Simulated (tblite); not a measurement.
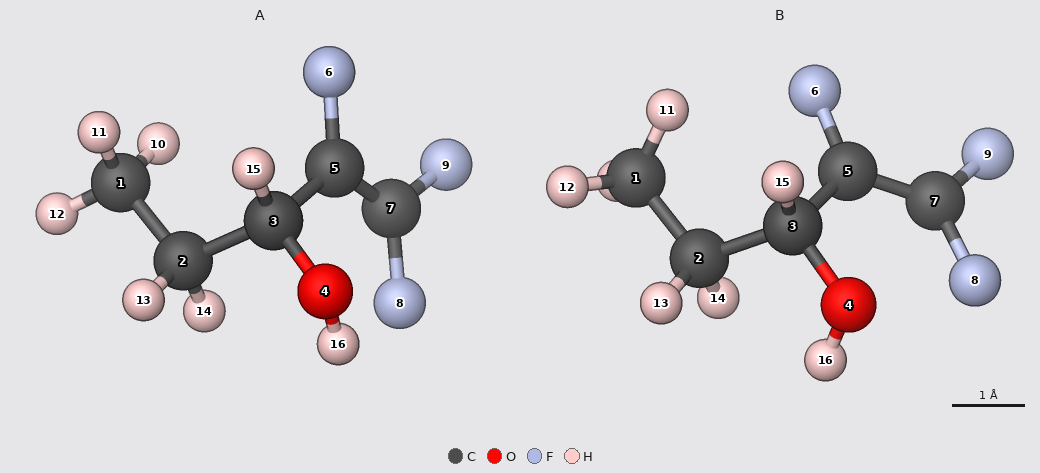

Two geometries of C$_{5}$H$_{7}$F$_{3}$O, drawn at one scale. One is the start of a relaxation, the other its converged end. The picture is a ball-and-stick view, seen at a tilt.

Theory: tblite 0.8.0, GFN2-xTB geometry optimisation, gas phase. 

> Which one is relaxed?

Structure A is the relaxed one. The energy falls by 22.4 kcal/mol in 123 geometry steps. The atom that moves furthest after the best rigid fit is F8 (1.32 Å). Largest moves by element: F 1.32 Å, H 1.21 Å, O 0.54 Å, C 0.50 Å. Some distances before and after: C1–H12 1.128 → 1.087 Å, C1–C2 1.481 → 1.523 Å, C1–H10 1.117 → 1.087 Å, C7–F8 1.363 → 1.333 Å. Bond angles that change, for instance: C3–C5–F6 123.7° → 115.9°, O4–C3–C5 105.7° → 111.9°, F8–C7–F9 116.8° → 110.6°. Groups turn about C1–C2 by about 60°, C3–C5 by about 45°, C3–O4 by about 30°. The run took 0.62 s on 1 thread of Arm Neoverse V2, with other jobs on the host.
